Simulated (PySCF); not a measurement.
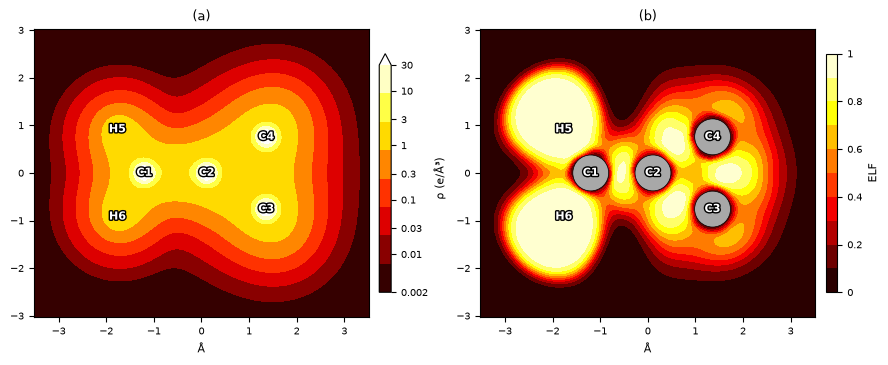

Figure 1: C4H6 (methylenecyclopropane). (a) electron density; (b) ELF on the plane of atoms C2, C1 and H5. Grey discs cover the atomic cores in the ELF map.

Geometry: GFN2-xTB.

Method: PySCF 2.14.0, PBE0/def2-SVPD, SCF density, gas phase.

```xyz
10

C     1.5999   -0.4852   -0.0334
C     0.3496   -0.1045   -0.0090
C    -1.0689   -0.4661   -0.0290
C    -0.6277    0.9836    0.0573
H     2.4105    0.2249    0.0097
H     1.8734   -1.5264   -0.0971
H    -1.4998   -0.9251    0.8498
H    -1.5034   -0.8174   -0.9545
H    -0.7632    1.6144   -0.8103
H    -0.7615    1.5064    0.9940
```

**Read the bonding off the picture.**

The plane passes through C and H nuclei.
C–C (1.31 Å): ρ is about 2.3 e/Å³ halfway; the ELF peaks at about 0.90 between the atoms; a multiple bond.
C–H (1.08 Å): ρ is about 2 e/Å³ halfway; the ELF climbs to about 1 towards the hydrogen, as it does in any bond to H (a covalent bond by its length).
C–C (1.46 Å): ρ is about 1.7 e/Å³ halfway; the ELF peaks at about 0.90 between the atoms: a covalent bond.

Time and hardware: the TDDFT PBE0/def2-SVPD run behind this (10 atoms in its input) needed 41 s (wall time) on one thread of Intel Xeon at 2.5 GHz, with a peak memory of 0.56 GiB. The host was shared with other jobs.
